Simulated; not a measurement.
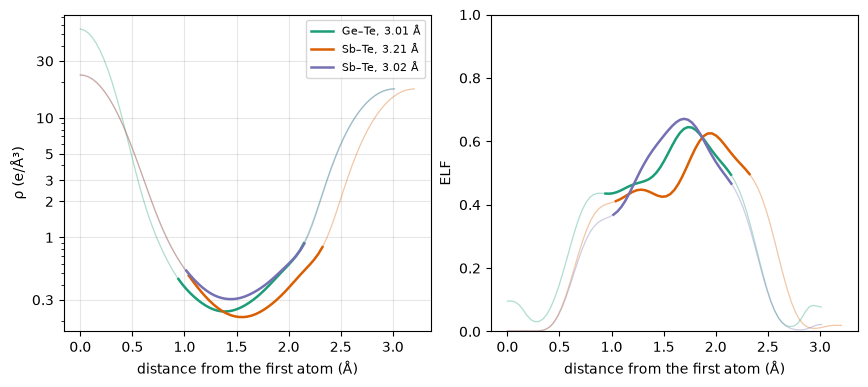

Figure. GeSb2Te4. Valence pseudo-density and electron localisation function along straight lines between neighbouring atoms. Thin, pale parts lie inside the atomic spheres.

Space group R-3m; a generated structure, not necessarily the stable one.

All numbers below come from DFT PBE, scalar-relativistic, plane waves, PAW.

In a PAW calculation such maps are meaningful between the atoms, not at the nuclei.

```
CELL_PARAMETERS angstrom
4.30984 -0.00006 0.00000
-2.15497 3.73240 0.00000
-0.00003 0.00002 42.14762
ATOMIC_POSITIONS crystal
Te 0.99997 0.00003 0.37122
Te 0.33331 0.66669 0.03789
Te 0.66664 0.33336 0.70456
Sb 0.99997 0.00003 0.07837
Sb 0.66664 0.33336 0.41171
Sb 0.33330 0.66670 0.74504
Te 0.99999 0.00001 0.79302
Te 0.66665 0.33335 0.12636
Te 0.33332 0.66668 0.45969
Ge 0.00000 0.00000 0.50000
Ge 0.33333 0.66667 0.16667
Ge 0.66667 0.33333 0.83333
Te 0.00001 0.99999 0.20698
Te 0.66668 0.33332 0.54031
Te 0.33335 0.66665 0.87364
Sb 0.00003 0.99997 0.92163
Sb 0.66670 0.33330 0.25496
Sb 0.33336 0.66664 0.58829
Te 0.00003 0.99997 0.62878
Te 0.33336 0.66664 0.29544
Te 0.66669 0.33331 0.96211
```

Compare the contacts.

Answer. Ge–Te (3.01 Å): ρ at the midpoint is about 0.25 e/Å³; the ELF peaks at about 0.65 in the valence shell of Te, 1.3 Å from its nucleus, and is about 0.55 at the midpoint.
Sb–Te (3.21 Å): ρ at the midpoint is about 0.22 e/Å³; the ELF peaks at about 0.65 in the valence shell of Te, 1.2 Å from its nucleus, and is about 0.45 at the midpoint.
Sb–Te (3.02 Å): the density is about 0.31 e/Å³ at the midpoint; the ELF peaks at about 0.65 in the valence shell of Te, 1.3 Å from its nucleus, and is about 0.60 at the midpoint.

Run time: the PBE cell relaxation behind this (7 atoms in its input) needed 1.8 min (wall time) on 8 threads of Intel Xeon Platinum 8259CL (Skylake/Cascade Lake), with a peak memory of 1.4 GiB. Launch command: `dft run input.yaml --threads 8 --pin off --max-ram 24576MiB --backend cpu --events-out ev --progress --plain --runs-dir out`. The host was shared, and the program was a development build.
